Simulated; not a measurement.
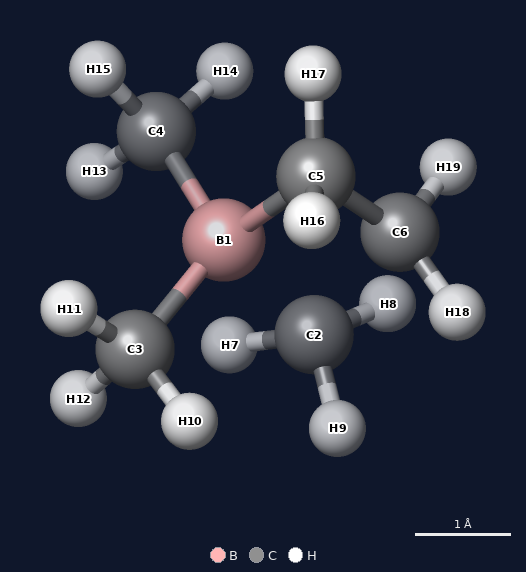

Starting structure of C5H13B. Style: ball-and-stick. Shown at a tilt.

The reaction that was planned forms B1–C5, C2–C6 and breaks B1–C2 (atoms numbered from 1 in input order).

Theory: RKS PBE0-D4/def2-SVP.

Input
```yaml
crystal:
  periodic: [false, false, false]
  atoms:
    - {symbol: B, position_ang: [-0.143800, -0.246500, 0.176000]}
    - {symbol: C, position_ang: [0.515100, 1.467300, 0.091400]}
    - {symbol: C, position_ang: [-1.663500, 0.050000, 0.646900]}
    - {symbol: C, position_ang: [0.843800, -0.996100, 1.213700]}
    - {symbol: C, position_ang: [-0.137400, -0.995800, -1.295900]}
    - {symbol: C, position_ang: [0.562600, 0.248200, -1.478400]}
    - {symbol: H, position_ang: [0.499500, 1.533500, 1.178400]}
    - {symbol: H, position_ang: [1.509100, 1.799900, -0.191600]}
    - {symbol: H, position_ang: [-0.218100, 2.175200, -0.278000]}
    - {symbol: H, position_ang: [-2.231700, 0.611900, -0.092900]}
    - {symbol: H, position_ang: [-2.201900, -0.880600, 0.817500]}
    - {symbol: H, position_ang: [-1.702600, 0.614300, 1.578200]}
    - {symbol: H, position_ang: [0.846500, -0.522800, 2.195200]}
    - {symbol: H, position_ang: [1.876300, -1.014500, 0.868200]}
    - {symbol: H, position_ang: [0.545100, -2.031300, 1.367500]}
    - {symbol: H, position_ang: [-1.100500, -1.094400, -1.774200]}
    - {symbol: H, position_ang: [0.449700, -1.900100, -1.341300]}
    - {symbol: H, position_ang: [0.115500, 0.997700, -2.112200]}
    - {symbol: H, position_ang: [1.636100, 0.184000, -1.568400]}
basis:
  gaussian: {orbitals: def2-SVP}
hamiltonian: {xc: pbe0, dispersion: d4}
relax: {f_tol: 0.04, max_steps: 150, escape_saddle: false, constraints: [{distance: [0, 4]}, {distance: [1, 5]}, {distance: [0, 1]}]}
```

Run as
```bash
dft run in.yaml --threads 4 --pin off --events-out ev --progress --plain --max-ram 63488MiB --backend cpu
```

**What does the optimiser find from here?**

Over 3 geometry steps the energy falls by 1.81 kcal/mol. Largest force component left free by the constraints: 0.91 eV/Å at the start, 0.029 eV/Å at the end. The largest move after the best rigid fit is that of H7, 0.074 Å. By element the largest moves are H 0.074 Å, C 0.020 Å, B 0.008 Å. Among the contacts that change: C5–H16 1.080 → 1.093 Å, C2–H9 1.084 → 1.097 Å, C2–H7 1.089 → 1.101 Å, C5–C6 1.439 → 1.430 Å. Bond angles that change, for instance: B1–C5–H17 114.8° → 112.6°.

History of the run:

```
step  E − E(0), kcal/mol  largest force component, eV/Å
   0                0.00                         0.9130
   1               -1.60                         0.2085
   2               -1.79                         0.0726
   3               -1.81                         0.0293
```

The structure at the end:

```xyz
19

B    -0.1432   -0.2542    0.1744
C     0.5003    1.4652    0.0854
C    -1.6553    0.0553    0.6306
C     0.8547   -0.9914    1.1977
C    -0.1396   -0.9963   -1.3011
C     0.5614    0.2373   -1.4770
H     0.4628    1.4697    1.1853
H     1.5121    1.8023   -0.1731
H    -0.2344    2.1948   -0.2754
H    -2.2381    0.6012   -0.1305
H    -2.1829   -0.8940    0.8219
H    -1.6912    0.6488    1.5612
H     0.8939   -0.4784    2.1754
H     1.8922   -1.0565    0.8257
H     0.5158   -2.0241    1.3844
H    -1.1301   -1.0846   -1.7543
H     0.4532   -1.9141   -1.3083
H     0.1171    1.0238   -2.0911
H     1.6511    0.1952   -1.5311
```

The end point in the same view:

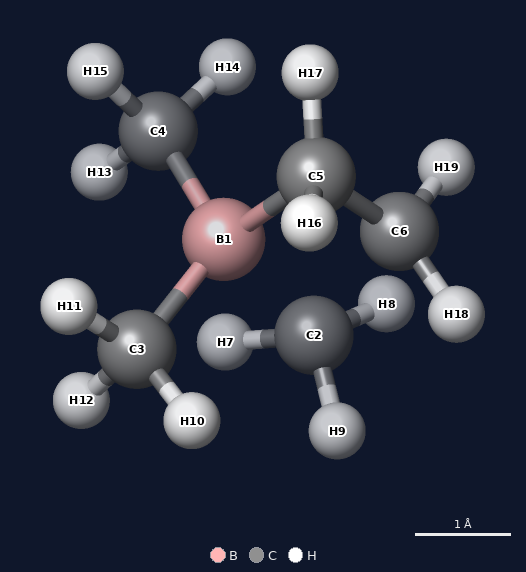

Time and hardware: the PBE0-D4/def2-SVP run behind this (19 atoms in its input) took 12 s on 4 threads of AMD EPYC 7R13. The host was shared with other jobs. The program was a development build.
